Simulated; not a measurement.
## Amorphous As2Se3: valence band and core levels

How wide do site differences make the core lines of amorphous As2Se3?

Main program and level: unnamed code; DFT, PBE, plane-wave PAW, scalar-relativistic; PAW set soft_1.

## 1. The structure

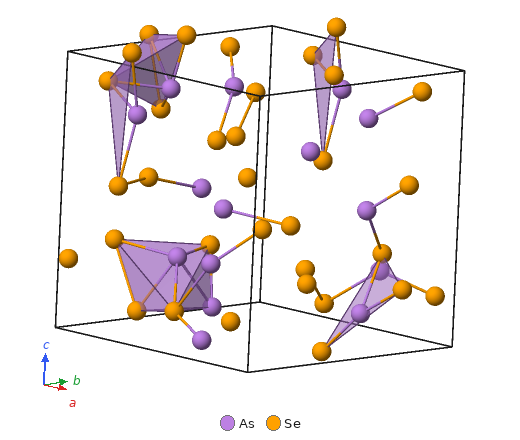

Start, viewed slightly off an axis; arsenic purple, selenium orange. Bonds to atoms that aren't drawn are left out. Some periodic images of atoms are drawn too.

The cell holds 35 atoms: 14 As and 21 Se. Cell: a = 9.924 Å, b = 9.924 Å, c = 9.924 Å, α = 90.0°, β = 90.0°, γ = 90.0°. How the cell was made: glass; density 4.6 g/cm³; hottest run set to 1600 K; random start, relaxed, three short dynamics runs, relaxed.

## 2. Relaxing the atoms

Random starting positions are first pushed apart, with loose settings.

Input file input.yaml:

```yaml
crystal:
  lattice:
    - [9.9238207262, 0.0, 0.0]
    - [0.0, 9.9238207262, 0.0]
    - [0.0, 0.0, 9.9238207262]
  atoms:
    - { symbol: As, position: [0.6250954666, 0.897213801, 0.7756856902] }
    - { symbol: As, position: [0.22520719, 0.3001662849, 0.8735534454] }
    - { symbol: As, position: [0.0052653046, 0.8212284184, 0.7970694288] }
    - { symbol: As, position: [0.4679349528, 0.3030324268, 0.2784256121] }
    - { symbol: As, position: [0.2548695877, 0.4450763059, 0.504548259] }
    - { symbol: As, position: [0.6221792294, 0.9889601477, 0.2153086982] }
    - { symbol: As, position: [0.1602120339, 0.6125396043, 0.043942008] }
    - { symbol: As, position: [0.9171677732, 0.6292262545, 0.5141176466] }
    - { symbol: As, position: [0.4968734354, 0.247514922, 0.0117940255] }
    - { symbol: As, position: [0.3695363106, 0.0037342421, 0.8300477298] }
    - { symbol: As, position: [0.7417709474, 0.0914956051, 0.5411438214] }
    - { symbol: As, position: [0.6050562538, 0.6379965808, 0.6764502438] }
    - { symbol: As, position: [0.1507880192, 0.4403134672, 0.2395639618] }
    - { symbol: As, position: [0.8740770261, 0.6622147383, 0.1316158158] }
    - { symbol: Se, position: [0.8450743209, 0.9449481711, 0.9039167882] }
    - { symbol: Se, position: [0.0380572867, 0.8762188081, 0.4677302168] }
    - { symbol: Se, position: [0.5476351992, 0.3221633098, 0.7513249199] }
    - { symbol: Se, position: [0.0251968708, 0.3721852726, 0.0303502944] }
    - { symbol: Se, position: [0.4282202464, 0.5237401079, 0.8728092086] }
    - { symbol: Se, position: [0.5130035828, 0.7258494206, 0.2264234827] }
    - { symbol: Se, position: [0.3460614391, 0.9481240614, 0.5733327176] }
    - { symbol: Se, position: [0.4116461499, 0.9227595762, 0.0687153521] }
    - { symbol: Se, position: [0.7170859043, 0.6296221828, 0.9715607085] }
    - { symbol: Se, position: [0.0618654182, 0.4115168235, 0.7640300884] }
    - { symbol: Se, position: [0.0302888339, 0.0202155734, 0.252768678] }
    - { symbol: Se, position: [0.2485697732, 0.1875033344, 0.5670558184] }
    - { symbol: Se, position: [0.0962456776, 0.661191461, 0.6319547247] }
    - { symbol: Se, position: [0.823885489, 0.8035126991, 0.3271682079] }
    - { symbol: Se, position: [0.7631809514, 0.1310789883, 0.1332066423] }
    - { symbol: Se, position: [0.1306842458, 0.0812623111, 0.9063923654] }
    - { symbol: Se, position: [0.9699075736, 0.2078176671, 0.5064760162] }
    - { symbol: Se, position: [0.8890728937, 0.3771387457, 0.266901142] }
    - { symbol: Se, position: [0.0624539129, 0.6829132554, 0.2461636596] }
    - { symbol: Se, position: [0.6171288331, 0.4063122699, 0.4175955692] }
    - { symbol: Se, position: [0.2880065728, 0.3054911116, 0.0770172667] }
kpoints:
  mp_grid: { grid: [1, 1, 1] }
scf:
  occupations: { method: fermi_dirac, width: 0.1 }
  n_extra_bands: 23
hamiltonian:
  xc: pbe
  pseudopotentials: { kind: paw, paw: { folder: soft_1 } }
output:
  forces: true
basis:
  ecutwfc: 320
relax:
  f_tol: 0.2
  max_steps: 25
```

The run is started by

```bash
$ dft run input.yaml --threads 8 --pin off --max-ram 23552MiB --backend cpu --events-out ev --progress --plain --runs-dir out
```

Numbers of over 12 decimals in the logs are rounded to 6 here.

Output:

```text
Warning: basis.ecutwfc = 320 eV is below the records' recommended 420 eV, and the density's cutoff is lower with it unless basis.ecutrho_ratio is high enough to keep the records' density cutoff: compare with a run at a higher cutoff
scf.n_extra_bands = 23 over 273 filled bands (N_el = 546.0): the run solves 296 bands
Engine: dft, aarch64-unknown-linux-gnu
Pseudopotentials: kind: paw
Pseudopotential: As, paw, valence charge 15, recommended cutoff 420 eV (normal), soft_1/As.paw
Pseudopotential: Se, paw, valence charge 16, recommended cutoff 420 eV (normal), soft_1/Se.paw
Functional definition: PBE
  parameter kappa = 0.804
  parameter beta = 0.066725
  exchange = pbe_x(kappa = kappa, mu = beta*pi^2/3)
  correlation = pbe_c(beta = beta)
Crystal: 35 atoms, lattice volume = 977.320 Å³
Basis set: ecut = 320 eV, 12797 PW (Γ), exchange–correlation on 120×120×120 points (8 copies of the dense FFT grid, shifted against one another)
Bands: 296, of which v1, the nominal top of the filled ones, is band 273 counted from 1 (272 counted from 0)
Symmetry: 1 space group operations
Space group: P1 (ITA 1), of the structure as read, at distance tolerance 9.9e-5 Å
k-points: 1
Non-local potential: As, projectors of the file, l = 0: 2, l = 1: 2, l = 2: 3, l = 3: 1
Non-local potential: Se, projectors of the file, l = 0: 2, l = 1: 2, l = 2: 3, l = 3: 1
PAW form: soft (Blöchl's): semilocal exchange-correlation on the pseudo side does not see the compensation charge
PAW one-centre angular grid: As, 590 points (default); XC on 64 Gauss nodes
PAW one-centre angular grid: Se, 590 points (default); XC on 64 Gauss nodes
Initial density: superposition of atomic densities (chi_scale 0.1, normalization cell, long waves kept (reshape's long-wave potential 0.33 eV rms))
Initial wavefunctions: pseudopotential atomic-orbital guess
Functional: x = pbe(κ = 0.804, μ = 0.219515), c = pbe(β = 0.066725)
SCF iter   1: F=—  HF=-182823.452851 eV  |F-HF|=—  |Δ(HF+E_count)|=         —  Δρ=4.18e-2  dr2=9.96e1  ethr=3.10e-3  ⟨swp⟩=5.0  Hψ=1052  notcnv=0
preconditioner: auto → LDOS  [metal: Δε(μ)=0.105 eV  Ē_g=7.189 eV  σ=0.100 eV  W_gap=0.25  n_scr=250 (ndim 8)  ℏωp=16.6 eV  f_vac=0.130  D(μ)=27.33/eV (n_scr^D=178)  β→1.0]
SCF iter   2: F=—  HF=-182814.944369 eV  |F-HF|=—  |Δ(HF+E_count)|=    8.51e0  Δρ=2.16e-2  dr2=1.24e1  ethr=3.10e-3  ⟨swp⟩=3.0  Hψ=493  notcnv=0
SCF iter   3: F=—  HF=-182813.261032 eV  |F-HF|=—  |Δ(HF+E_count)|=    1.68e0  Δρ=6.32e-3  dr2=1.04e0  ethr=2.26e-3  ⟨swp⟩=5.0  Hψ=772  notcnv=0
SCF iter   4: F=—  HF=-182813.074150 eV  |F-HF|=—  |Δ(HF+E_count)|=   1.87e-1  Δρ=1.79e-3  dr2=8.88e-2  ethr=1.91e-4  ⟨swp⟩=2.0  Hψ=493  notcnv=0
SCF iter   5: F=—  HF=-182813.068322 eV  |F-HF|=—  |Δ(HF+E_count)|=   5.83e-3  Δρ=7.12e-4  dr2=1.07e-2  ethr=1.63e-5  ⟨swp⟩=2.0  Hψ=474  notcnv=0
[...]
relax step   2: F+E_penalty+E_count = -182819.15882096 eV  Δ(F+E_penalty+E_count) = -6.091e0 eV  max|allowed force component| = 2.171e0 eV/Å  Δτ_max = 0.1948 Å  (6 SCF iters, dr2 threshold 1.00e-4 eV, accepted)
relax step   5: F+E_penalty+E_count = -182827.04325274 eV  Δ(F+E_penalty+E_count) = -1.804e0 eV  max|allowed force component| = 9.959e-1 eV/Å  Δτ_max = 0.1950 Å  (6 SCF iters, dr2 threshold 1.00e-4 eV, accepted)
relax step  10: F+E_penalty+E_count = -182831.56892843 eV  Δ(F+E_penalty+E_count) = -7.429e-1 eV  max|allowed force component| = 3.592e-1 eV/Å  Δτ_max = 0.1953 Å  (6 SCF iters, dr2 threshold 1.00e-4 eV, accepted)
relax step  15: F+E_penalty+E_count = -182832.97578573 eV  Δ(F+E_penalty+E_count) = -1.105e-1 eV  max|allowed force component| = 1.847e-1 eV/Å  Δτ_max = 0.1975 Å  (9 SCF iters, accepted)
relax step  20: F+E_penalty+E_count = -182833.53020475 eV  Δ(F+E_penalty+E_count) = -7.962e-2 eV  max|allowed force component| = 2.306e-1 eV/Å  Δτ_max = 0.1162 Å  (7 SCF iters, dr2 threshold 6.58e-5 eV, accepted)
relax step  25: F+E_penalty+E_count = -182834.10168398 eV  Δ(F+E_penalty+E_count) = -1.460e-1 eV  max|allowed force component| = 2.652e-1 eV/Å  Δτ_max = 0.1932 Å  (10 SCF iters, accepted)
Step failed. What follows is not a result of the run: it is the report of the last solve that finished, which converged after 10 SCF iterations.
Free energy (F): -182834.101684 eV
Harris-Foulkes:  -182834.101684 eV  (|F-HF|=6.03e-8)
Internal energy: -182834.008650 eV  (E = F + TS)
E sigma→0 (E₀):  -182834.055167 eV
Entropy (-TS):   -0.093034 eV (-2.658 meV/atom)
Fermi energy:    6.426237 eV
--- Per-component energies (eV) ---
  E_band       = -12894.211791
  E_kinetic    = 3630.173307
  E_local      = -94537.087553  (includes V_loc(G=0)·N_el)
  E_nonlocal   = -12901.876739
  E_hartree    = 49697.955236
  E_xc         = -2747.265265
  E_vxc        = -2894.894621  (∫ρ·V_xc dr)
  E_paw        = -72947.723905  (= ΣΔE_a)
  E_vpaw       = -5586.513726  (= ΣTr[D̂ρ^β])
  E_aug_tail   = 0.075245  (compensation charges beyond the density's cutoff)
  E_ewald      = -53028.258976
  E_smearing   = -0.093034  (= −TS)
  E_closure    = -0.000000  (closes the sum)
  Σ components = -182834.101684   (vs F -182834.101684, Δ=0.00e0)
--- Forces (eV/Å), atoms counted from 1 ---
  atom   1  As    -0.01773596    -0.03134424    -0.26519518
  atom   2  As    -0.00977787     0.06463129    -0.02679627
  atom   3  As     0.09060404    -0.04199989     0.02379872
  atom   4  As     0.04202092     0.01453713    -0.16094892
  atom   5  As    -0.03939837     0.04472856    -0.07935146
  atom   6  As    -0.04895229    -0.03196179     0.10172180
  atom   7  As     0.00062768     0.06744406    -0.02357166
  atom   8  As    -0.07731945    -0.03957864     0.11501864
[...]
atom  32  Se     0.02283601     0.07127158     0.17426087
  atom  33  Se    -0.02152339    -0.13824650     0.03992750
  atom  34  Se    -0.03383724    -0.03150809    -0.06665405
  atom  35  Se     0.07253164    -0.03413740     0.05177042
  max |Σ_I F_I| component: 6.22e-5 eV/Å
End of that report.
Error: geometry relaxation did not converge after 25 steps: max|allowed force component| = 2.65e-1 eV/Å (threshold 2.0e-1). Raise `relax.max_steps` over both its present limit and 25, loosen `relax.f_tol`, or start from a geometry closer to equilibrium. Where this run's directory can be resumed (`checkpoint.write`), a resume goes on for up to `relax.max_steps` more
```

It took 66 s on 8 threads of Arm Neoverse V1, shared host; peak memory 0.96 GiB.

The run stopped before the relaxation met all its tests.

The program's message: “Error: geometry relaxation did not converge after 25 steps: max|allowed force component| = 2.65e-1 eV/Å (threshold 2.0e-1). Raise `relax.max_steps` over both its present limit and 25, loosen `relax.f_ …”

(Continued in part 2 of 7.)

[Logs are printed without paths, hosts, clocks, repeated set-up lines and the standing remarks that a program may print on its own settings, such as how far it seeks lower states.]

[Hosts, paths, dates, database ids (printed as entryN), source tags and the programs' standing remarks are cut or masked in the printed files.]

[Maps of the electrostatic potential energy from the program leave out the sawtooth potential of an applied field or a dipole correction, so their vacuum need not be flat; work functions include it.]
